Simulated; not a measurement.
# Gaps and decay in SnSe2/CdBr2 stacks, part 3 of 6

Wanted: band edges and complex bands along the stacking of SnSe2/CdBr2. The crystals are SnSe2 1T layers and CdBr2 1T layers, on a common net of side 3.84 Å (+0.0 % and -4.0 % against typed lattice constants near PBE's). Layer spacings come from each crystal relaxed along the normal on that net, and the joins take the mean spacing. The stacks are then relaxed. The first steps treat the bulk crystals alone. r2SCAN has lattice constants of its own, so the true strain differs.

r2SCAN+D3(BJ) DFT, plane waves, PAW files (the session's first sound run).

So far, gap on path (eV): step 3 (the bulk crystal and its band edges, strain 0, crystal SnSe2 1T layers) 0.890; step 5 (the bulk crystal and its band edges, strain -0.04, crystal CdBr2 1T layers) 3.51.

## 6. Relaxing the interfaces, stack SnSe2 9 / CdBr2 3, atomic layers of each crystal 9×3

This step: r2SCAN+D3(BJ) DFT, plane waves, PAW files.

System of this step: SnSe2 (9) / CdBr2 (3). The cell holds 12 atoms: 6 Se, 3 Sn, 2 Br and 1 Cd. Cell: a = 3.840 Å, b = 3.840 Å, c = 25.092 Å, α = 90.0°, β = 90.0°, γ = 120.0°. Regions: 0: SnSe2, 9 atoms (6 Se and 3 Sn); 1: CdBr2, 3 atoms (2 Br and 1 Cd). The structure's axis is c.

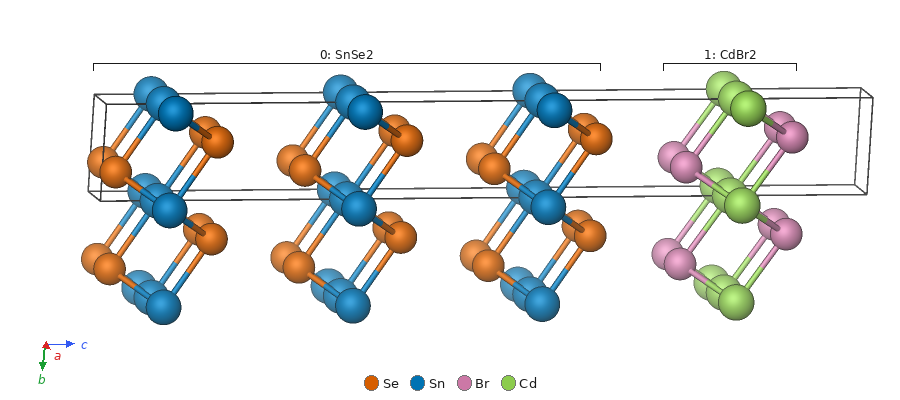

The cell of this step (selenium orange, tin blue, bromine pink, cadmium green). 2×2×1 cells are drawn. Some periodic images of atoms are drawn too.

The stack is relaxed at a fixed cell, since the spacings at the joins were only estimated. The total length stays as laid.

The input, input.yaml:

```yaml
crystal:
  lattice:
    - [3.84, 0.0, 0.0]
    - [-1.92, 3.3255375505, 0.0]
    - [0.0, 0.0, 25.0916803443]
  atoms:
    - { symbol: Se, position: [0.3333333333, 0.6666666667, 0.0] }
    - { symbol: Sn, position: [0.0, 0.0, 0.0625005739] }
    - { symbol: Se, position: [0.6666666667, 0.3333333333, 0.1250011478] }
    - { symbol: Se, position: [0.3333333333, 0.6666666667, 0.2470482795] }
    - { symbol: Sn, position: [0.0, 0.0, 0.3095488533] }
    - { symbol: Se, position: [0.6666666667, 0.3333333333, 0.3720494272] }
    - { symbol: Se, position: [0.3333333333, 0.6666666667, 0.4940965589] }
    - { symbol: Sn, position: [0.0, 0.0, 0.5565971328] }
    - { symbol: Se, position: [0.6666666667, 0.3333333333, 0.6190977067] }
    - { symbol: Br, position: [0.3333333333, 0.6666666667, 0.7442902673] }
    - { symbol: Cd, position: [0.0, 0.0, 0.8095488533] }
    - { symbol: Br, position: [0.6666666667, 0.3333333333, 0.8748074393] }
kpoints:
  mp_grid: { grid: [8, 8, 2] }
scf:
  occupations: { method: fixed }
  max_iter: 120
hamiltonian:
  xc: r2scan
  dispersion: d3bj
output:
  eigenvalues: false
  forces: true
relax:
  f_tol: 0.02
  max_steps: 40
```

Launch:

```console
$ dft run input.yaml --threads 4 --pin off --max-ram 10240MiB --backend cpu --events-out ev --progress --plain --runs-dir out
```

Numbers of over 12 decimals in the logs are rounded to 6 here.

The program printed:

```text
[...]
settings of this run that can trade accuracy for cost: output.eigenvalues: false. Do not mix this run's numbers with those of runs without the same settings; the input reference describes each key
[...]
Crystal: 12 atoms, lattice volume = 320.422 Å³
Basis set: ecut = 500 eV, 8005 PW (Γ), exchange–correlation on 120×120×768 points (64 copies of the dense FFT grid, shifted against one another)
Bands: 104, of which v1, the nominal top of the filled ones, is band 86 counted from 1 (85 counted from 0)
Symmetry: 12 space group operations
[...]
k-points: 20 of 128
[...]
SCF iter   1: F=—  HF=-64847.315102 eV  |F-HF|=—  |Δ(HF+E_count)|=         —  Δρ=5.97e-3  dr2=1.88e-1  dr2_τ=4.09e-2  ethr=1.77e-3  ⟨swp⟩=4.6  Hψ=6232  notcnv=0  defer=304
[...]
SCF iter   7: F=-64847.367857 eV  HF=-64847.367862 eV  |F-HF|=5.32e-6  |Δ(HF+E_count)|=   1.89e-6  Δρ=1.87e-5  dr2=6.23e-6  dr2_τ=1.88e-8  ethr=5.81e-9  ⟨swp⟩=2.9  Hψ=5970  notcnv=0
SCF 1 converged in 7 iterations: F = -64847.367857 eV  dr2 = 6.23e-6
[...]
relax step   1: F+E_penalty+E_count = -64847.36785651 eV  Δ(F+E_penalty+E_count) = +0.000e0 eV  max|allowed force component| = 2.740e-2 eV/Å  Δτ_max = 0.0000 Å  (7 SCF iters, dr2 threshold 1.00e-5 eV, accepted)
[...]
SCF iter   8: F=-64847.365645 eV  HF=-64847.365645 eV  |F-HF|=5.76e-9  |Δ(HF+E_count)|=   3.91e-7  Δρ=3.30e-6  dr2=4.96e-8  dr2_τ=1.68e-9  ethr=5.81e-11  ⟨swp⟩=3.7  Hψ=7982  notcnv=0
SCF 2 converged in 8 iterations: F = -64847.365645 eV  dr2 = 4.96e-8
relax step   2: F+E_penalty+E_count = -64847.36564478 eV  Δ(F+E_penalty+E_count) = +2.212e-3 eV  max|allowed force component| = 6.294e-2 eV/Å  Δτ_max = 0.0926 Å  (8 SCF iters, rejected (line search))
SCF iter   1: F=—  HF=-64847.307809 eV  |F-HF|=—  |Δ(HF+E_count)|=         —  Δρ=3.83e-3  dr2=3.02e-2  dr2_τ=8.63e-2  ethr=1.75e-4  ⟨swp⟩=5.2  Hψ=4487  notcnv=0  defer=318
[...]
SCF iter   8: F=-64847.368788 eV  HF=-64847.368788 eV  |F-HF|=8.00e-10  |Δ(HF+E_count)|=   2.10e-7  Δρ=1.70e-6  dr2=1.21e-8  dr2_τ=3.29e-10  ethr=5.81e-11  ⟨swp⟩=5.0  Hψ=6789  notcnv=0
SCF 3 converged in 8 iterations: F = -64847.368788 eV  dr2 = 1.21e-8
relax step   3: F+E_penalty+E_count = -64847.36878849 eV  Δ(F+E_penalty+E_count) = -9.320e-4 eV  max|allowed force component| = 6.387e-3 eV/Å  Δτ_max = 0.0351 Å  (8 SCF iters, accepted)
[...]
SCF iter   2: F=-64847.368788 eV  HF=-64847.368788 eV  |F-HF|=3.25e-9  |Δ(HF+E_count)|=   3.57e-9  Δρ=1.02e-6  dr2=3.09e-9  dr2_τ=8.97e-11  ethr=7.03e-12  ⟨swp⟩=3.1  Hψ=5509  notcnv=0
SCF 4 converged in 2 iterations: F = -64847.368788 eV  dr2 = 3.09e-9
SCF converged after 2 iterations
Free energy (F): -64847.368788 eV
[...]
Internal energy: -64847.368788 eV  (E = F + TS)
E sigma→0 (E₀):  -64847.368788 eV
Fermi energy:    6.908820 eV
[...]
--- Forces (eV/Å), atoms counted from 1 ---
  atom   1  Se     0.00000000     0.00000000     0.00198879
  atom   2  Sn    -0.00000000    -0.00000000    -0.00164676
  atom   3  Se     0.00000000    -0.00000000    -0.00122872
  atom   4  Se    -0.00000000     0.00000000    -0.00636691
  atom   5  Sn    -0.00000000    -0.00000000     0.00000000
  atom   6  Se    -0.00000000    -0.00000000     0.00636691
  atom   7  Se     0.00000000     0.00000000     0.00122872
  atom   8  Sn     0.00000000     0.00000000     0.00164676
  atom   9  Se     0.00000000    -0.00000000    -0.00198879
  atom  10  Br     0.00000000     0.00000000    -0.00139711
  atom  11  Cd    -0.00000000     0.00000000     0.00000000
  atom  12  Br     0.00000000    -0.00000000     0.00139711
  max |Σ_I F_I| component: 1.82e-17 eV/Å
--- Relaxed structure (3 steps of the walk, 2 accepted, 0 SCFs on fresh bases) ---
  F+E_penalty+E_count = -64847.36878849 eV   max|allowed force component| = 6.387e-3 eV/Å
  atoms:
    - { symbol: Se, position: [0.333333, 0.666667, 0.00140078] }
    - { symbol: Sn, position: [1.1287878136914687e-18, 0, 0.063848] }
    - { symbol: Se, position: [0.666667, 0.333333, 0.126339] }
    - { symbol: Se, position: [0.333333, 0.666667, 0.247103] }
    - { symbol: Sn, position: [0, 0, 0.309549] }
    - { symbol: Se, position: [0.666667, 0.333333, 0.371995] }
    - { symbol: Se, position: [0.333333, 0.666667, 0.492759] }
    - { symbol: Sn, position: [-1.1287878136914688e-18, 0, 0.555250] }
    - { symbol: Se, position: [0.666667, 0.333333, 0.617697] }
    - { symbol: Br, position: [0.333333, 0.666667, 0.744376] }
    - { symbol: Cd, position: [0, 0, 0.809549] }
    - { symbol: Br, position: [0.666667, 0.333333, 0.874721] }
[...]
```

Run time: 31 s. Hardware: 4 threads of Intel Xeon Platinum 8488C (Sapphire Rapids), shared host; peak memory 2.2 GiB; 2 min of CPU time.

Step by step:

| step | energy less that of the first step (eV) | largest force component (eV/Å) |
| --- | --- | --- |
| 1 | 0.0000 | 0.0274 |
| 2 | 0.0022 | 0.0629 |
| 3 | -0.0009 | 0.0064 |

Relaxation step 2 was tried and not accepted.

The run keeps the 12 symmetry operations that it works with, so distortions that break them were not tested.

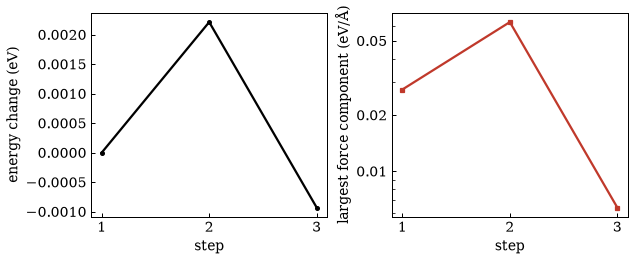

Energy and largest force along the relaxation.

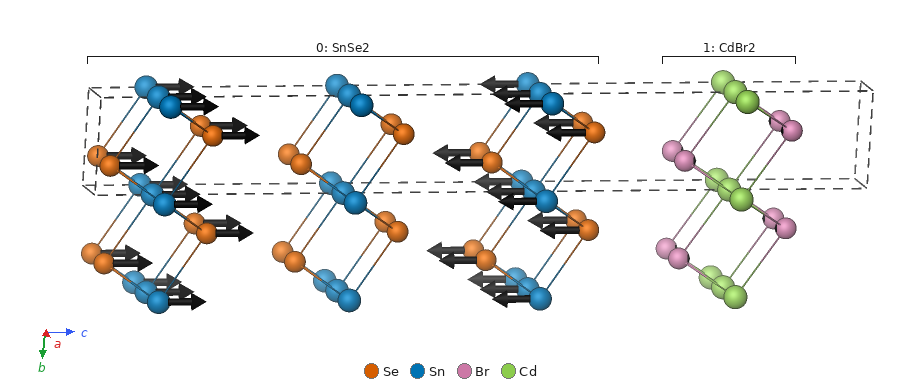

Displacements in the relaxation, exaggerated; the longest in the cell stands for 0.04 Å. 2×2×1 cells are drawn. Some periodic images of atoms are drawn too.

The atoms that moved most (Å):

| atom | dx | dy | dz | length |
| --- | --- | --- | --- | --- |
| Se9 | 0.000 | 0.000 | -0.035 | 0.035 |
| Se1 | 0.000 | 0.000 | 0.035 | 0.035 |
| Sn8 | 0.000 | 0.000 | -0.034 | 0.034 |
| Sn2 | 0.000 | 0.000 | 0.034 | 0.034 |
| Se7 | 0.000 | 0.000 | -0.034 | 0.034 |
| Se3 | 0.000 | 0.000 | 0.034 | 0.034 |

The relaxed structure:

```cif
data_structure
_symmetry_space_group_name_H-M 'P 1'
_symmetry_Int_Tables_number 1
_cell_length_a 3.8400
_cell_length_b 3.8400
_cell_length_c 25.0917
_cell_angle_alpha 90.000
_cell_angle_beta 90.000
_cell_angle_gamma 120.000
_cell_volume 320.42
loop_
_atom_site_label
_atom_site_type_symbol
_atom_site_fract_x
_atom_site_fract_y
_atom_site_fract_z
_atom_site_occupancy
Se1 Se 0.33333 0.66667 0.00140 1
Sn2 Sn 0.00000 0.00000 0.06385 1
Se3 Se 0.66667 0.33333 0.12634 1
Se4 Se 0.33333 0.66667 0.24710 1
Sn5 Sn 0.00000 0.00000 0.30955 1
Se6 Se 0.66667 0.33333 0.37199 1
Se7 Se 0.33333 0.66667 0.49276 1
Sn8 Sn 0.00000 0.00000 0.55525 1
Se9 Se 0.66667 0.33333 0.61770 1
Br10 Br 0.33333 0.66667 0.74438 1
Cd11 Cd 0.00000 0.00000 0.80955 1
Br12 Br 0.66667 0.33333 0.87472 1
```

This step gave:

```yaml
free_energy: -64847.3688 eV
fermi_energy: 6.909 eV
```

The largest force component on a free atom ends at 0.0064 eV/Å.

## 7. Band edges of the superlattice, atomic layers of each crystal 9×3

This step: r2SCAN DFT, plane waves, PAW files.

The band edges of this cell are searched, off the mesh as well. The next step's energy window follows from its gap.

The input, input.yaml:

```yaml
crystal:
  lattice:
    - [3.84, 0.0, 0.0]
    - [-1.92, 3.3255375505, 0.0]
    - [0.0, 0.0, 25.0916803443]
  atoms:
    - { symbol: Se, position: [0.3333333333, 0.6666666667, 0.0014007828] }
    - { symbol: Sn, position: [0.0, 0.0, 0.0638480907] }
    - { symbol: Se, position: [0.6666666667, 0.3333333333, 0.1263386542] }
    - { symbol: Se, position: [0.3333333333, 0.6666666667, 0.2471027604] }
    - { symbol: Sn, position: [0.0, 0.0, 0.3095488533] }
    - { symbol: Se, position: [0.6666666667, 0.3333333333, 0.3719949463] }
    - { symbol: Se, position: [0.3333333333, 0.6666666667, 0.4927590524] }
    - { symbol: Sn, position: [0.0, 0.0, 0.555249616] }
    - { symbol: Se, position: [0.6666666667, 0.3333333333, 0.6176969239] }
    - { symbol: Br, position: [0.3333333333, 0.6666666667, 0.7443763379] }
    - { symbol: Cd, position: [0.0, 0.0, 0.8095488533] }
    - { symbol: Br, position: [0.6666666667, 0.3333333333, 0.8747213687] }
kpoints:
  mp_grid: { grid: [8, 8, 2] }
  band_path: { path: [VBM, CBM], npoints: 24 }
scf:
  occupations: { method: fixed }
  max_iter: 120
hamiltonian:
  xc: r2scan
output:
  eigenvalues: true
  write_potential: true
  write_density: true
  volumetric_format: npy
  elf: true
```

The program printed:

```text
[...]
Crystal: 12 atoms, lattice volume = 320.422 Å³
Basis set: ecut = 500 eV, 8005 PW (Γ), exchange–correlation on 120×120×768 points (64 copies of the dense FFT grid, shifted against one another)
Bands: 104, of which v1, the nominal top of the filled ones, is band 86 counted from 1 (85 counted from 0)
Symmetry: 12 space group operations
[...]
k-points: 20 of 128
[...]
SCF iter   1: F=—  HF=-64845.424385 eV  |F-HF|=—  |Δ(HF+E_count)|=         —  Δρ=5.97e-3  dr2=1.87e-1  dr2_τ=4.10e-2  ethr=1.77e-3  ⟨swp⟩=4.5  Hψ=6478  notcnv=0  defer=306
[...]
SCF iter   8: F=-64845.477507 eV  HF=-64845.477507 eV  |F-HF|=1.91e-9  |Δ(HF+E_count)|=   2.38e-7  Δρ=2.52e-6  dr2=1.83e-8  dr2_τ=1.06e-9  ethr=5.81e-11  ⟨swp⟩=11.6  Hψ=9764  notcnv=0
SCF 1 converged in 8 iterations: F = -64845.477507 eV  dr2 = 1.83e-8
[...]
SCF converged after 8 iterations
Free energy (F): -64845.477507 eV
[...]
Internal energy: -64845.477507 eV  (E = F + TS)
E sigma→0 (E₀):  -64845.477507 eV
Fermi energy:    6.908808 eV
[...]
--- Band table (eV; the first three rows and the last of 20) ---
  k-point 0: bands = [... 82 lower, 6.7375, 6.7375, 6.7897, 6.7897, 8.5097, 9.1466, 9.4921, 10.2031, ... 14 higher]
  k-point 1: bands = [... 82 lower, 6.7385, 6.7385, 6.7893, 6.7893, 8.6254, 8.9743, 9.5896, 10.1724, ... 14 higher]
  k-point 2: bands = [... 82 lower, 6.7448, 6.8186, 6.8360, 6.9088, 9.3428, 9.4784, 9.6370, 10.4007, ... 14 higher]
  k-point 19: bands = [... 82 lower, 6.0111, 6.1820, 6.4046, 6.5419, 8.7073, 9.0033, 9.3464, 10.5965, ... 14 higher]
```

It took 81 s on 4 threads; peak memory 2.2 GiB.

This step gave:

| Quantity | Value |
| --- | --- |
| free energy | -64845.4775 eV |
| gap on the k-mesh | 1.060 eV |
| gap on path | 1.052 eV, by band count; negative where bands overlap |
| edge places on path | 0, 0.6250 1/A along the path |

The electronic bands at the labelled points (eV, zero at the Fermi level (highest filled level under fixed occupations); v1 is the highest filled band, c1 the lowest empty one):

| point | v4 | v3 | v2 | v1 | c1 | c2 | c3 | c4 |
| --- | --- | --- | --- | --- | --- | --- | --- | --- |
| VBM | -0.18 | -0.12 | -0.08 | 0.01 | 2.46 | 2.57 | 2.72 | 3.57 |
| CBM | -0.66 | -0.55 | -0.39 | -0.25 | 1.06 | 1.15 | 1.37 | 3.15 |

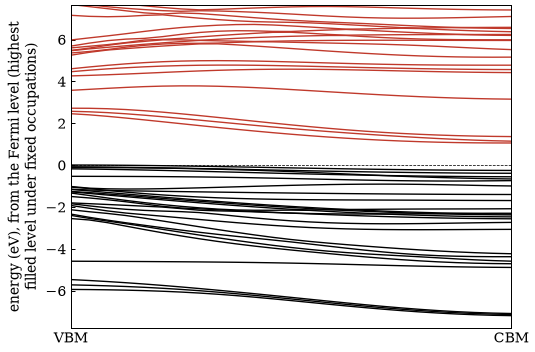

Electronic bands along the path; lines of filled and empty bands in two colours.

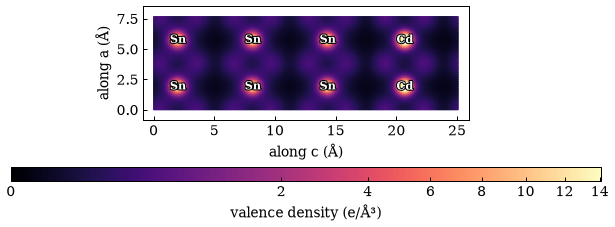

Valence density in the ca plane at fractional y = 0.000, with atoms of Sn and Cd within 0.2 Å of it. It is the smooth field of the valence electrons, not physical close to the nuclei. The map starts off the cell's origin, so that atoms lie inside it. The colour scale is stretched toward low values.

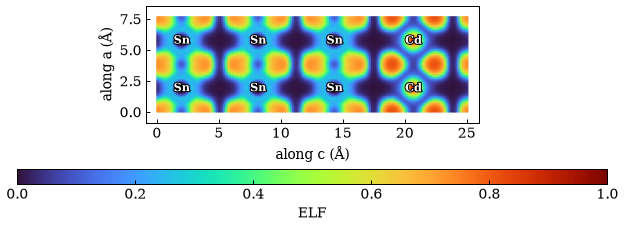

ELF in the ca plane at fractional y = 0.000, with atoms of Sn and Cd within 0.2 Å of it. It is the smooth field of the valence electrons, not physical close to the nuclei. The map starts off the cell's origin, so that atoms lie inside it.

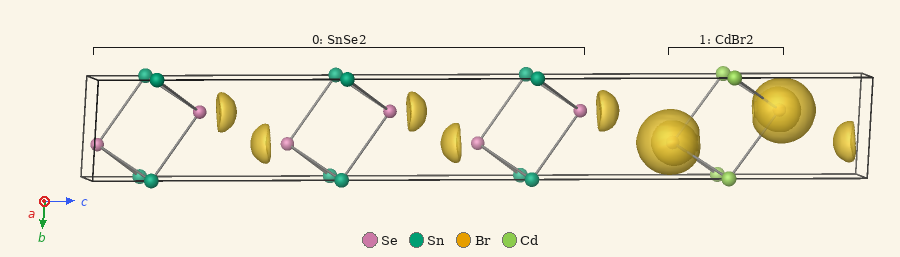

Surface of ELF = 0.84.

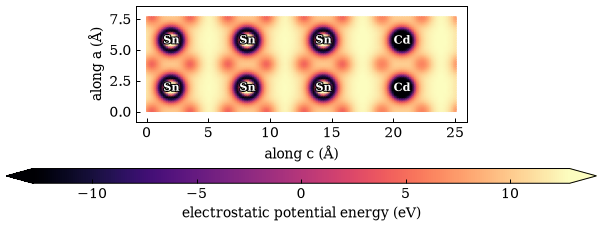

Electrostatic potential energy in the ca plane at fractional y = 0.000, with atoms of Sn and Cd within 0.2 Å of it. With pseudopotentials it is smooth inside the atoms' cores, unlike the true potential. The map starts off the cell's origin, so that atoms lie inside it.

The searched edges give 1.05 eV, against 1.06 eV on the mesh.

(Continued in part 4 of 6.)

[Logs are printed without paths, hosts, clocks, repeated set-up lines and the standing remarks that a program may print on its own settings, such as how far it seeks lower states.]

[Hosts, paths, dates, database ids (printed as entryN), source tags and the programs' standing remarks are cut or masked in the printed files.]
